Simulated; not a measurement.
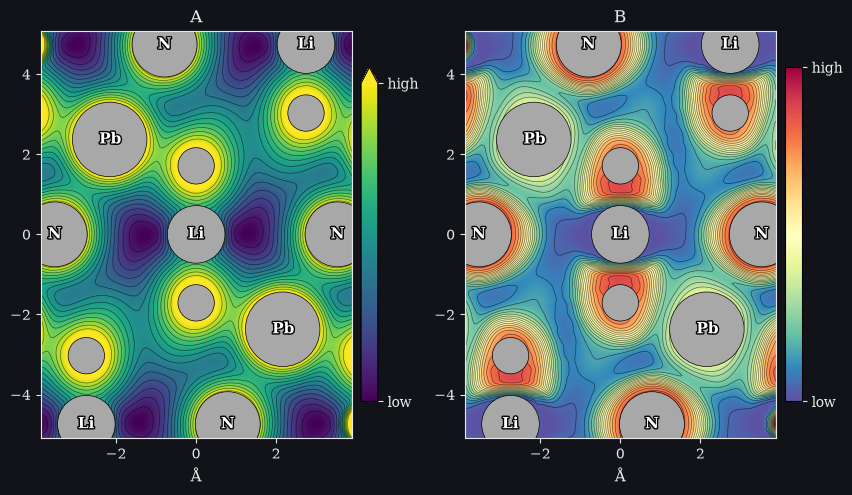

LiPb2N3: 2 fields on the (111) plane of the conventional cell, with unlabelled colour scales. Grey discs cover the atomic cores.

Space group Cmmm; a cell that goes back to a database of computed crystals (as listed there, or changed since), not necessarily the ambient phase; started from the LaAl2Cu3-65 prototype, which need not be the ambient phase.

Computed with DFT, r2SCAN+rVV10, plane waves, PAW.

Question: Which field does each panel show? The fields are: electron localisation function and valence pseudo-density.

Answer: Panel A: valence pseudo-density. Panel B: electron localisation function.

The r2SCAN+rVV10 single point behind this (6 atoms in its input) took 18 s of wall time on 2 threads of Arm Neoverse V2, with a peak memory of 0.77 GiB. The host was shared with other jobs. The program was a development build.
